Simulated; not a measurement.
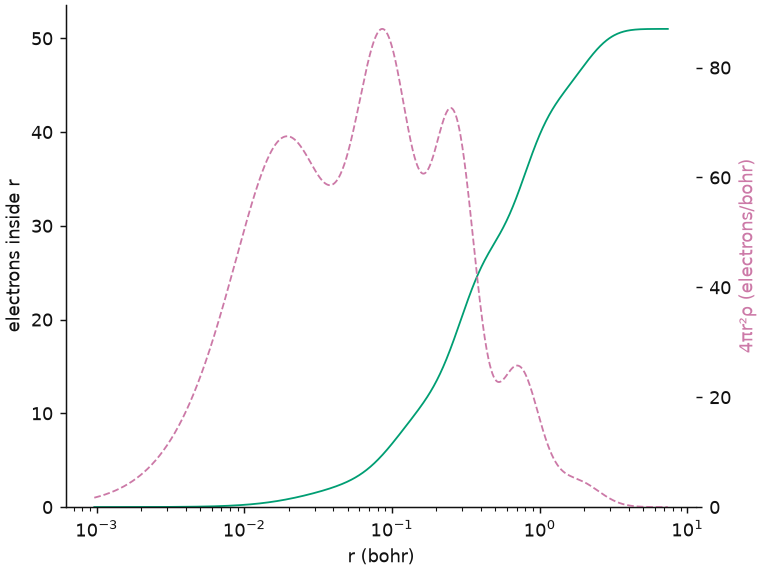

System: the tellurium ion Te⁺, configuration [Kr] 4d8 5s2 5p5 (high spin). Level of theory: scalar-relativistic Kohn-Sham, SCAN, spin-polarised, spherical densities, finite nucleus. Computed with the in-house radial solver.

The plot shows the number of electrons inside radius r (solid) and the radial density 4πr²ρ (dashed).

> Read the plot.

The count levels off at 51 electrons. Half of them lie within 0.400 bohr, 90 % within 1.75 bohr and 99 % within 3.37 bohr. The radial density has minima at 0.0379, 0.164 and 0.531 bohr, where the count stands at 2.0, 11.2 and 29.0; these part the shells that the density resolves.

The run behind this needed 0.42 s of wall time on one thread of Intel Xeon Platinum 8259CL. The host was shared, so the time is rough.
